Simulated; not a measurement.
# C2H4ClFSi2: one change and its effect

System: C2H4ClFSi2, SMILES F[SiH2]C#C[SiH2]Cl.
Method of run 1: RKS SPW92/def2-TZVPP.

The geometry comes from this level: PBE0-D4/def2-TZVP. Text and figures count atoms from 1; the logs count them from 0 in places.

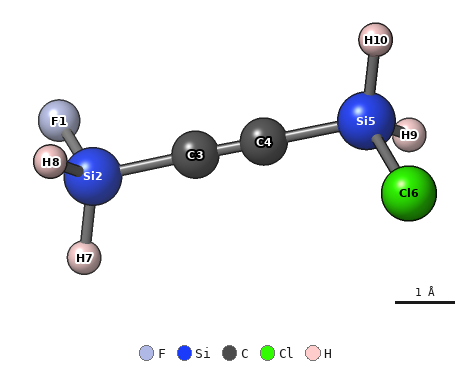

Figure 1. The structure (ball-and-stick view, seen at a tilt; atoms are numbered from 1 in the order of the input).

**Input, run 1**
```yaml
crystal:
  periodic: [false, false, false]
  atoms:
    - {symbol: F, position_ang: [-0.166378, -3.108168, 1.254638]}
    - {symbol: Si, position_ang: [0.201095, -2.437116, -0.144154]}
    - {symbol: C, position_ang: [0.043421, -0.628509, 0.013645]}
    - {symbol: C, position_ang: [-0.052458, 0.579410, 0.086461]}
    - {symbol: Si, position_ang: [-0.203438, 2.389863, 0.220200]}
    - {symbol: Cl, position_ang: [0.259800, 3.233391, -1.586665]}
    - {symbol: H, position_ang: [-0.749652, -2.928726, -1.163275]}
    - {symbol: H, position_ang: [1.598657, -2.783963, -0.476917]}
    - {symbol: H, position_ang: [-1.596262, 2.743132, 0.564940]}
    - {symbol: H, position_ang: [0.748416, 2.889387, 1.234128]}
basis:
  gaussian: {orbitals: def2-TZVPP}
hamiltonian: {xc: lda}
output: {orbitals: {seedname: orbitals}}
```

Hardware: 4 CPU threads, shared host.

**Output (run 1)**
```
Functional definition: SPW92
  exchange = slater_x
  correlation = pw_c
1622 factors; their error is unknown
mean field evaluation 1: about -32988.5744 eV, gradient 6.3e1 eV
mean field evaluation 2: about -32965.8801 eV, gradient 1.1e2 eV
mean field evaluation 4: about -32997.4297 eV, gradient 1.1e1 eV
mean field evaluation 8: about -32997.6908 eV, gradient 1.7e-1 eV
mean field evaluation 16: about -32997.6474 eV, gradient 2.9e-4 eV
mean field -32997.64741405 eV, -1212.6411758577 hartree, gradient 6.4e-5 eV, S^2 0.000000; 0 other end points of the search recorded, 0 dependent functions left out
reference -32997.64746064 eV, -1212.6411775699 hartree; 35, 35 occupied and 240, 240 virtual orbitals, 1622 factors
Total energy: -32997.64746064 eV, -1212.6411775699 hartree
```

The input of run 2 differs as follows (lines with − go, lines with + come):
```diff
-hamiltonian: {xc: lda}
+correlation: {method: ccsd_t}
```

Predict how the results change.

The total energies belong to different methods, so their difference says nothing on which is more stable or more accurate. The HOMO goes from −7.51 to −11.30 eV. The LUMO goes from −2.81 to 1.81 eV.

**Output (run 2)**
```
Functional definition: HF
  exchange = exact_x
  correlation = 0
1641 factors; integrals over basis functions are off by at most 1.1e-3 eV
mean field evaluation 1: about -33059.5132 eV, gradient 3.8e1 eV
mean field evaluation 2: about -33059.8902 eV, gradient 3.8e1 eV
mean field evaluation 4: about -33063.5788 eV, gradient 4.0e0 eV
mean field evaluation 8: about -33063.6432 eV, gradient 2.1e-1 eV
mean field evaluation 16: about -33062.4755 eV, gradient 2.0e1 eV
mean field -33063.64341987 eV, -1215.0664843376 hartree, gradient 8.4e-6 eV, S^2 0.000000; 0 other end points of the search recorded, 0 dependent functions left out
18 core orbitals not correlated: weight in the atoms' cores, before any rotation towards them, 1.000 or more for the frozen orbitals, at most 0.000 for the correlated occupied ones
reference -33063.64341987 eV, -1215.0664843376 hartree; 17, 17 occupied and 240, 240 virtual orbitals, 1641 factors
second order -26.32812966 eV of doubles, -0.00000000 eV of singles
cycle   1  -26.75567414 eV  change   -4.3e-1 eV  update   1.2e-1
cycle   2  -27.46885701 eV  change   -7.1e-1 eV  update   3.6e-2
cycle   3  -27.62612185 eV  change   -1.6e-1 eV  update   1.7e-2
cycle   4  -27.61711338 eV  change    9.0e-3 eV  update   4.4e-3
cycle   5  -27.61708211 eV  change    3.1e-5 eV  update   1.9e-3
cycle   6  -27.61858058 eV  change   -1.5e-3 eV  update   5.4e-4
cycle   7  -27.61868472 eV  change   -1.0e-4 eV  update   1.9e-4
cycle   8  -27.61870732 eV  change   -2.3e-5 eV  update   5.5e-5
cycle   9  -27.61875444 eV  change   -4.7e-5 eV  update   2.0e-5
cycle  10  -27.61876690 eV  change   -1.2e-5 eV  update   7.1e-6
perturbative correction -1.16493486 eV, -0.0428105664 hartree
Total energy: -33092.42712162 eV, -1216.1242658668 hartree
```

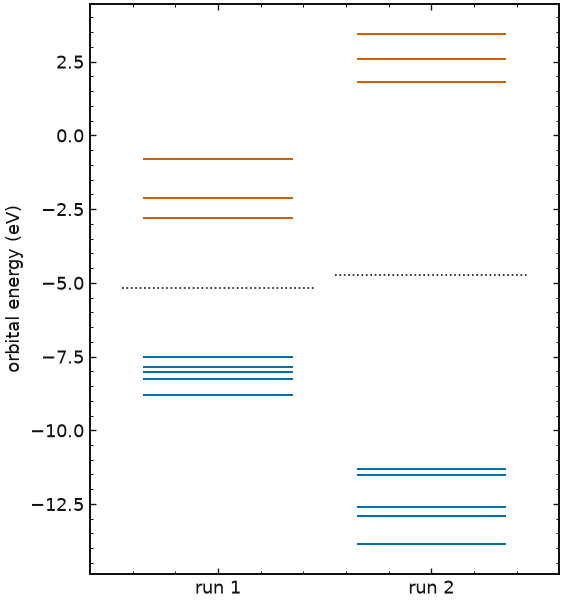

Figure 2. The five highest filled and three lowest empty orbital energies of the two runs; the dotted lines part filled from empty levels. The HOMO–LUMO gap is 4.70 eV in run 1 and 13.11 eV in run 2.

**The two runs side by side**

| quantity | run 1 | run 2 |
| --- | --- | --- |
| outcome | converged | converged |
| total energy (hartree) | −1212.641178 | −1216.124266 |
| HOMO (eV) | −7.51 | −11.30 |
| LUMO (eV) | −2.81 | 1.81 |
| basis functions | 275 | 275 |
| wall time (shared host) | 1.6 s | 2.7 min |
